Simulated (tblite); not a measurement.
## CH$_{5}$GeNO$_{2}$: geometry relaxation (part 1 of 2)

System: CH$_{5}$GeNO$_{2}$, SMILES N=[C](O)[GeH2][OH].
Method: IPEA1-xTB, R-SCC (tblite 0.8.0).

The geometry: force field.

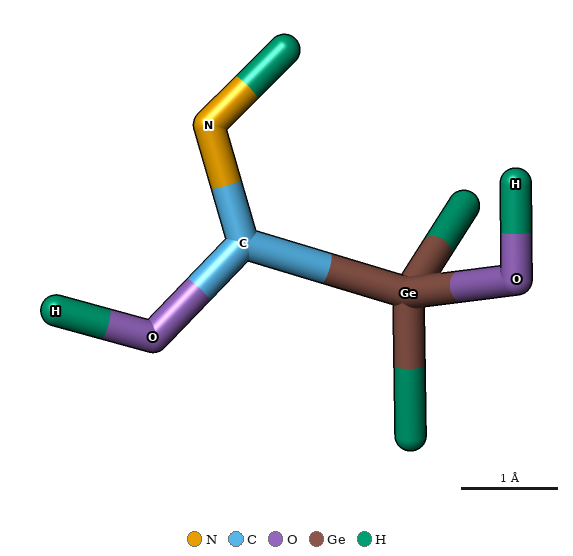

Figure 1. The input geometry (stick view, seen at a tilt). Sticks mark near contacts. Bond lengths as drawn: C–Ge 1.85 Å, C–N 1.29 Å, C–O 1.37 Å, Ge–H 1.55 to 1.63 Å, Ge–O 1.80 Å, H–N 1.12 Å and H–O 1.01 to 1.08 Å.

Input file (calc.py):
```python
import json
import numpy as np
from ase.io import read
from tblite.ase import TBLite
from ase.units import kJ, mol as mol_
from ase.units import Debye
from ase.optimize import BFGS
from ase.vibrations import Infrared
from ase.thermochemistry import IdealGasThermo

mol = read("molecule.xyz")
start = mol.get_positions()

mol.calc = TBLite(method="IPEA1-xTB", accuracy=0.1, verbosity=0)
opt = BFGS(mol, trajectory="opt.traj", logfile="-")
done = opt.run(fmax=0.005, steps=300)
print("converged:", done, "after", opt.nsteps, "steps")
print("Final positions (angstrom):")
for a in mol:
    print(f"{a.symbol:<2} {a.x:12.6f} {a.y:12.6f} {a.z:12.6f}")
print(f"Energy: {mol.get_potential_energy() / (kJ / mol_):.6f} kJ/mol")
print(f"Dipole: {np.linalg.norm(mol.get_dipole_moment()) / Debye:.4f} D")
for a, q in zip(mol, mol.get_charges()):
    print(f"{a.symbol}{a.index + 1} {q:+.4f}")
vib = Infrared(mol, delta=0.005, nfree=2)
vib.run()
vib.summary()
nvib = 3 * len(mol) - 6
keep = np.sort(np.argsort(np.abs(vib.get_energies()))[-nvib:])  # drop translations and rotations, keep imaginary modes
hnu = vib.get_energies()[keep]
thermo = IdealGasThermo(vib_energies=hnu, potentialenergy=mol.get_potential_energy(), atoms=mol, geometry="nonlinear",
                        symmetrynumber=1, spin=0.0, ignore_imag_modes=True)
G = thermo.get_gibbs_energy(temperature=298.15, pressure=100000.0)
H, S = thermo.get_enthalpy(298.15, verbose=False), thermo.get_entropy(298.15, 100000.0, verbose=False)
json.dump(dict(energy=mol.get_potential_energy(), forces=mol.get_forces().tolist(), dipole=mol.get_dipole_moment().tolist(), charges=mol.get_charges().tolist(),
               symbols=mol.get_chemical_symbols(), start=start.tolist(), final=mol.positions.tolist(), success=bool(done), hnu=[[e.real, e.imag] for e in hnu], G=G, H=H, S=S, zpe=thermo.get_ZPE_correction(), intensities=vib.intensities[keep].tolist()), open("results.json", "w"))
```

File molecule.xyz:
```
10

N      1.350000     0.722800     0.878700
C      0.779600    -0.269000     0.286500
O      1.549400    -1.354000    -0.056600
Ge    -1.012800    -0.290300    -0.155800
O     -1.380900     0.727600    -1.597900
H      0.721400     1.615500     1.114700
H      2.599600    -1.359100     0.174400
H     -1.476700    -1.739000    -0.477800
H     -1.905200     0.245700     1.092500
H     -1.141300     1.648700    -1.255800
```

Run as:
```bash
python calc.py
```

What the program printed:
```
Step     Time          Energy          fmax
BFGS:    0 17:47:21     -563.309449        6.376336
BFGS:    1 17:47:21     -564.171782        2.532788
BFGS:    2 17:47:21     -564.252391        2.827826
BFGS:    3 17:47:21     -564.359888        0.915446
BFGS:    4 17:47:21     -564.425674        0.750662
BFGS:    5 17:47:21     -564.453922        0.564886
BFGS:    6 17:47:21     -564.467768        0.229408
BFGS:    7 17:47:21     -564.471457        0.216634
BFGS:    8 17:47:21     -564.476103        0.207629
BFGS:    9 17:47:21     -564.481609        0.263651
BFGS:   10 17:47:21     -564.489023        0.286669
BFGS:   11 17:47:21     -564.495504        0.220698
BFGS:   12 17:47:21     -564.498863        0.115393
BFGS:   13 17:47:21     -564.499982        0.102731
BFGS:   14 17:47:21     -564.500837        0.103108
BFGS:   15 17:47:21     -564.502412        0.122514
BFGS:   16 17:47:21     -564.504162        0.124222
BFGS:   17 17:47:21     -564.505418        0.089136
BFGS:   18 17:47:21     -564.506105        0.080159
BFGS:   19 17:47:21     -564.506644        0.074047
BFGS:   20 17:47:21     -564.507161        0.090548
BFGS:   21 17:47:21     -564.507706        0.078204
BFGS:   22 17:47:21     -564.508259        0.081713
BFGS:   23 17:47:22     -564.508901        0.089303
BFGS:   24 17:47:22     -564.509596        0.091002
BFGS:   25 17:47:22     -564.510099        0.070540
BFGS:   26 17:47:22     -564.510324        0.033276
BFGS:   27 17:47:22     -564.510432        0.035938
BFGS:   28 17:47:22     -564.510540        0.041750
BFGS:   29 17:47:22     -564.510679        0.040950
BFGS:   30 17:47:22     -564.510792        0.033398
BFGS:   31 17:47:22     -564.510853        0.019496
BFGS:   32 17:47:22     -564.510891        0.028057
BFGS:   33 17:47:22     -564.510938        0.032126
BFGS:   34 17:47:22     -564.511002        0.028580
BFGS:   35 17:47:22     -564.511064        0.022828
BFGS:   36 17:47:22     -564.511110        0.018309
BFGS:   37 17:47:22     -564.511153        0.023067
BFGS:   38 17:47:22     -564.511215        0.031173
BFGS:   39 17:47:22     -564.511304        0.030762
BFGS:   40 17:47:22     -564.511414        0.042543
BFGS:   41 17:47:22     -564.511536        0.049471
BFGS:   42 17:47:22     -564.511675        0.043606
BFGS:   43 17:47:22     -564.511826        0.037127
BFGS:   44 17:47:22     -564.511941        0.029104
BFGS:   45 17:47:22     -564.511999        0.020380
BFGS:   46 17:47:22     -564.512033        0.019487
BFGS:   47 17:47:22     -564.512079        0.026382
BFGS:   48 17:47:22     -564.512166        0.043019
BFGS:   49 17:47:22     -564.512314        0.053126
BFGS:   50 17:47:22     -564.512498        0.043913
BFGS:   51 17:47:22     -564.512665        0.036006
BFGS:   52 17:47:22     -564.512819        0.040400
BFGS:   53 17:47:22     -564.513026        0.050223
BFGS:   54 17:47:22     -564.513407        0.078982
BFGS:   55 17:47:22     -564.513996        0.096776
BFGS:   56 17:47:22     -564.514463        0.076274
BFGS:   57 17:47:22     -564.514713        0.143698
BFGS:   58 17:47:22     -564.514935        0.082382
BFGS:   59 17:47:22     -564.515091        0.072453
BFGS:   60 17:47:22     -564.515195        0.034085
BFGS:   61 17:47:22     -564.515307        0.029142
BFGS:   62 17:47:22     -564.515500        0.032803
BFGS:   63 17:47:22     -564.515714        0.048847
BFGS:   64 17:47:22     -564.516039        0.059934
BFGS:   65 17:47:22     -564.516375        0.057697
BFGS:   66 17:47:22     -564.516740        0.057861
BFGS:   67 17:47:22     -564.517249        0.066609
BFGS:   68 17:47:22     -564.518200        0.078807
BFGS:   69 17:47:22     -564.520065        0.129566
BFGS:   70 17:47:22     -564.520678        0.296639
BFGS:   71 17:47:22     -564.515464        0.818684
BFGS:   72 17:47:22     -564.502581        1.059482
BFGS:   73 17:47:22     -564.500738        1.154891
BFGS:   74 17:47:22     -564.521334        0.449560
BFGS:   75 17:47:22     -564.520841        0.667020
BFGS:   76 17:47:22     -564.525903        0.071862
BFGS:   77 17:47:22     -564.526822        0.129002
BFGS:   78 17:47:22     -564.527841        0.238664
BFGS:   79 17:47:22     -564.529375        0.228157
BFGS:   80 17:47:22     -564.532477        0.255454
BFGS:   81 17:47:22     -564.534417        0.256320
BFGS:   82 17:47:22     -564.535112        0.191642
BFGS:   83 17:47:22     -564.533520        0.449252
BFGS:   84 17:47:22     -564.535951        0.159237
BFGS:   85 17:47:22     -564.536237        0.086931
BFGS:   86 17:47:22     -564.536493        0.049411
BFGS:   87 17:47:22     -564.536877        0.063137
BFGS:   88 17:47:22     -564.537242        0.065525
BFGS:   89 17:47:22     -564.537551        0.086166
BFGS:   90 17:47:22     -564.537795        0.115383
BFGS:   91 17:47:22     -564.538041        0.127415
BFGS:   92 17:47:22     -564.538222        0.086095
BFGS:   93 17:47:22     -564.538328        0.053957
BFGS:   94 17:47:22     -564.538395        0.029765
BFGS:   95 17:47:22     -564.538458        0.024247
BFGS:   96 17:47:22     -564.538514        0.027875
BFGS:   97 17:47:22     -564.538609        0.037608
BFGS:   98 17:47:22     -564.538767        0.049874
BFGS:   99 17:47:22     -564.539036        0.059541
BFGS:  100 17:47:22     -564.539380        0.048157
BFGS:  101 17:47:22     -564.539655        0.040985
BFGS:  102 17:47:22     -564.539768        0.026710
BFGS:  103 17:47:22     -564.539797        0.049827
BFGS:  104 17:47:22     -564.539845        0.029662
BFGS:  105 17:47:22     -564.539888        0.021455
BFGS:  106 17:47:22     -564.539969        0.025704
BFGS:  107 17:47:22     -564.539990        0.016857
BFGS:  108 17:47:22     -564.540006        0.013505
BFGS:  109 17:47:22     -564.540013        0.014619
BFGS:  110 17:47:22     -564.540026        0.009859
BFGS:  111 17:47:22     -564.540042        0.010541
BFGS:  112 17:47:22     -564.540054        0.009196
BFGS:  113 17:47:22     -564.540058        0.003144
converged: True after 113 steps
Final positions (angstrom):
N      1.411611     0.317666     1.423457
C      0.854028    -0.124588     0.381121
O      1.507712    -0.724162    -0.583440
Ge    -1.064511    -0.118134    -0.056023
O     -1.424851     0.248698    -1.758219
H      0.766403     0.754976     2.089066
H      2.461396    -0.789636    -0.407333
H     -1.678966    -1.461268     0.132912
H     -1.727621     0.806269     0.916734
H     -1.022102     1.039078    -2.135374
Energy: -54469.835402 kJ/mol
Dipole: 1.8427 D
N1 -0.3049
C2 +0.1830
O3 -0.2338
Ge4 -0.1522
O5 -0.2807
H6 +0.1872
H7 +0.2516
H8 +0.0466
H9 +0.0372
H10 +0.2660
-------------------------------------
 Mode    Frequency        Intensity
  #    meV     cm^-1   (D/Å)^2 amu^-1
-------------------------------------
  0    0.5i      4.0i     0.0303
  1    0.2i      1.5i     0.0059
  2    0.1i      0.4i     0.0073
  3    0.0i      0.0i     0.0000
  4    0.0       0.1      0.0001
  5    0.1       0.5      0.0081
  6    3.8      30.9      0.0352
  7   16.7     134.7      0.0943
  8   26.8     216.4      1.1694
  9   34.3     276.6      3.7871
 10   45.4     366.5      1.1154
 11   51.4     414.9      0.5449
 12   67.5     544.2      1.2614
 13   77.0     620.7      5.4252
 14   85.9     693.0      1.5484
 15   90.5     730.1      1.3781
 16   91.0     733.6      4.7005
 17   98.3     792.7      0.5483
 18  102.9     829.7      1.9516
 19  106.6     860.1      8.4044
 20  116.8     942.2      2.3556
 21  144.0    1161.3      6.0639
 22  164.1    1323.2      2.3971
 23  179.9    1450.7      1.5421
 24  229.3    1849.8     11.0575
 25  321.3    2591.2     11.6762
 26  332.4    2681.0      7.0980
 27  467.3    3769.3      0.4356
 28  484.1    3904.4      1.3143
 29  496.7    4006.0      0.0410
-------------------------------------
Zero-point energy: 1.917 eV
Static dipole moment: 1.843 D
Maximum force on atom in `equilibrium`: 0.0031 eV/Å

Enthalpy components at T = 298.15 K:
===============================
Enthalpy components at T = 298.15 K:
===============================
E_pot               -564.540 eV
E_ZPE                  1.917 eV
Cv_trans (0->T)        0.039 eV
Cv_rot (0->T)          0.039 eV
Cv_vib (0->T)          0.112 eV
-------------------------------
U                   -562.434 eV
===============================
(C_v -> C_p)           0.026 eV
-------------------------------
H                   -562.408 eV
===============================

Entropy components at T = 298.15 K and P = 100000.0 Pa:
=================================================
{"":15s}{"S":13s}     {"T*S:13s}
S_trans (1 bar)    0.0017629 eV/K        0.526 eV
S_rot              0.0011687 eV/K        0.348 eV
S_elec             0.0000000 eV/K        0.000 eV
S_vib              0.0007282 eV/K        0.217 eV
S (1 bar -> P)    -0.0000000 eV/K       -0.000 eV
-------------------------------------------------
S                  0.0036598 eV/K        1.091 eV
=================================================

Free energy components at T = 298.15 K and P = 100000.0 Pa:
=======================
    H       -562.408 eV
 -T*S         -1.091 eV
-----------------------
    G       -563.499 eV
=======================
```

Trajectory as extended XYZ (Å, eV, eV/Å), 22 of the 114 frames kept, from step=0 to step=113:
```
10
Properties=species:S:1:pos:R:3:forces:R:3 step=0 energy=-563.30945
N     1.3500    0.7228    0.8787   -1.9723   1.2112  -0.0201
C     0.7796   -0.2690    0.2865    6.2326   0.2645   1.3202
O     1.5494   -1.3540   -0.0566    1.4003   1.0933   0.9395
Ge   -1.0128   -0.2903   -0.1558   -4.7245  -0.9144   0.2070
O    -1.3809    0.7276   -1.5979    0.8712   1.6383   1.4668
H     0.7214    1.6155    1.1147    1.3924  -2.8158  -0.8072
H     2.5996   -1.3591    0.1744   -4.3179   0.8406  -0.5891
H    -1.4767   -1.7390   -0.4778    0.2716   1.2791   0.2630
H    -1.9052    0.2457    1.0925    1.3920  -0.8746  -1.7001
H    -1.1413    1.6487   -1.2558   -0.5453  -1.7222  -1.0799
10
Properties=species:S:1:pos:R:3:forces:R:3 step=5 energy=-564.45392
N     1.4038    0.7470    0.8901   -0.0283   0.5231   0.1643
C     0.8618   -0.2357    0.3185    0.1051  -0.5393  -0.1312
O     1.5194   -1.3169   -0.0361   -0.1597   0.0458   0.0270
Ge   -1.0629   -0.3249   -0.1272    0.3866  -0.0199  -0.1147
O    -1.3563    0.7258   -1.5351    0.0563   0.0276  -0.0252
H     0.7306    1.5101    1.0794    0.2339  -0.1227   0.0444
H     2.4746   -1.2917    0.1738   -0.3432   0.2042  -0.0175
H    -1.4930   -1.7003   -0.4799   -0.0852  -0.0627  -0.0998
H    -1.8427    0.1945    1.0197   -0.1285  -0.0562   0.3587
H    -1.1522    1.6409   -1.3003   -0.0369   0.0002  -0.2060
10
Properties=species:S:1:pos:R:3:forces:R:3 step=11 energy=-564.49550
N     1.4210    0.7560    0.8795    0.0317  -0.0160   0.0561
C     0.8567   -0.2389    0.3409   -0.0990   0.1090   0.0123
O     1.4866   -1.3250   -0.0267   -0.0236   0.1989   0.0926
Ge   -1.0541   -0.3215   -0.1077   -0.0606   0.0354  -0.1069
O    -1.3294    0.7129   -1.5389   -0.0256  -0.0281   0.1747
H     0.7720    1.5243    1.1121    0.0979  -0.1250  -0.0568
H     2.4371   -1.2570    0.1635    0.1212  -0.1176  -0.0465
H    -1.5072   -1.6802   -0.5150    0.0094   0.0250  -0.0317
H    -1.8362    0.1257    1.0844   -0.0473  -0.0118  -0.0162
H    -1.1634    1.6525   -1.3892   -0.0040  -0.0699  -0.0776
10
Properties=species:S:1:pos:R:3:forces:R:3 step=16 energy=-564.50416
N     1.4381    0.7579    0.8959   -0.0119  -0.0396  -0.0214
C     0.8578   -0.2234    0.3520    0.0267  -0.0204   0.0169
O     1.4800   -1.3122   -0.0178   -0.0098  -0.0773  -0.0550
Ge   -1.0594   -0.3181   -0.1026    0.0506  -0.0272   0.1062
O    -1.3454    0.7058   -1.5234   -0.0726   0.0471  -0.0722
H     0.7958    1.5284    1.1174    0.0013   0.1080   0.0613
H     2.4383   -1.2704    0.1503   -0.0460   0.0177   0.0113
H    -1.5059   -1.6727   -0.5347    0.0541   0.0427   0.0167
H    -1.8525    0.1057    1.0947   -0.0032  -0.0249  -0.0560
H    -1.1636    1.6479   -1.4288    0.0107  -0.0261  -0.0078
10
Properties=species:S:1:pos:R:3:forces:R:3 step=22 energy=-564.50826
N     1.4481    0.7571    0.9052    0.0461   0.0069   0.0147
C     0.8586   -0.2168    0.3597    0.0226   0.0394  -0.0230
O     1.4684   -1.3102   -0.0220   -0.0142   0.0102   0.0025
Ge   -1.0536   -0.3116   -0.0957   -0.0511  -0.0062  -0.0173
O    -1.3780    0.7020   -1.5183   -0.0024   0.0221  -0.0509
H     0.8251    1.5428    1.1363    0.0128  -0.0287   0.0135
H     2.4268   -1.2778    0.1448   -0.0229   0.0048   0.0069
H    -1.4841   -1.6632   -0.5406    0.0190  -0.0793   0.0054
H    -1.8698    0.0886    1.0898   -0.0186   0.0171   0.0434
H    -1.1584    1.6380   -1.4563    0.0086   0.0137   0.0046
10
Properties=species:S:1:pos:R:3:forces:R:3 step=27 energy=-564.51043
N     1.4610    0.7552    0.9098   -0.0159   0.0034   0.0182
C     0.8560   -0.2043    0.3564   -0.0114   0.0035  -0.0031
O     1.4547   -1.3042   -0.0273   -0.0074   0.0164  -0.0186
Ge   -1.0600   -0.3074   -0.0996    0.0113  -0.0038  -0.0056
O    -1.3980    0.7031   -1.5249    0.0258  -0.0164   0.0189
H     0.8491    1.5443    1.1549    0.0081   0.0152   0.0031
H     2.4120   -1.2799    0.1462   -0.0092  -0.0179  -0.0086
H    -1.4590   -1.6738   -0.5352   -0.0008  -0.0037   0.0095
H    -1.8803    0.0826    1.0894    0.0074   0.0034  -0.0123
H    -1.1523    1.6333   -1.4669   -0.0079  -0.0001  -0.0015
10
Properties=species:S:1:pos:R:3:forces:R:3 step=32 energy=-564.51089
N     1.4615    0.7551    0.9163    0.0094  -0.0009   0.0006
C     0.8546   -0.1989    0.3558    0.0047   0.0006   0.0104
O     1.4490   -1.2990   -0.0344   -0.0005  -0.0020  -0.0007
Ge   -1.0594   -0.3086   -0.1002    0.0016   0.0046   0.0079
O    -1.3955    0.7004   -1.5252    0.0011  -0.0070  -0.0271
H     0.8559    1.5491    1.1608   -0.0058  -0.0047   0.0087
H     2.4054   -1.2851    0.1436    0.0020   0.0017  -0.0101
H    -1.4534   -1.6782   -0.5311   -0.0018   0.0095   0.0036
H    -1.8813    0.0825    1.0867   -0.0045   0.0024   0.0009
H    -1.1536    1.6316   -1.4695   -0.0064  -0.0040   0.0059
10
Properties=species:S:1:pos:R:3:forces:R:3 step=38 energy=-564.51121
N     1.4634    0.7551    0.9213   -0.0009   0.0001   0.0014
C     0.8551   -0.1963    0.3583    0.0041  -0.0063   0.0047
O     1.4458   -1.2961   -0.0385    0.0057   0.0021   0.0015
Ge   -1.0581   -0.3064   -0.0996   -0.0102   0.0065  -0.0185
O    -1.3875    0.6934   -1.5348    0.0067   0.0054   0.0300
H     0.8573    1.5478    1.1700    0.0078  -0.0144   0.0062
H     2.4031   -1.2867    0.1352    0.0039   0.0096  -0.0041
H    -1.4522   -1.6770   -0.5252   -0.0003  -0.0098   0.0013
H    -1.8835    0.0870    1.0843   -0.0059   0.0167  -0.0065
H    -1.1603    1.6280   -1.4682   -0.0109  -0.0098  -0.0160
```

Timing: the tblite run behind this (10 atoms in its input) needed 2.3 s of wall time on one thread of Arm Neoverse V1. The host was shared, so the time is rough.
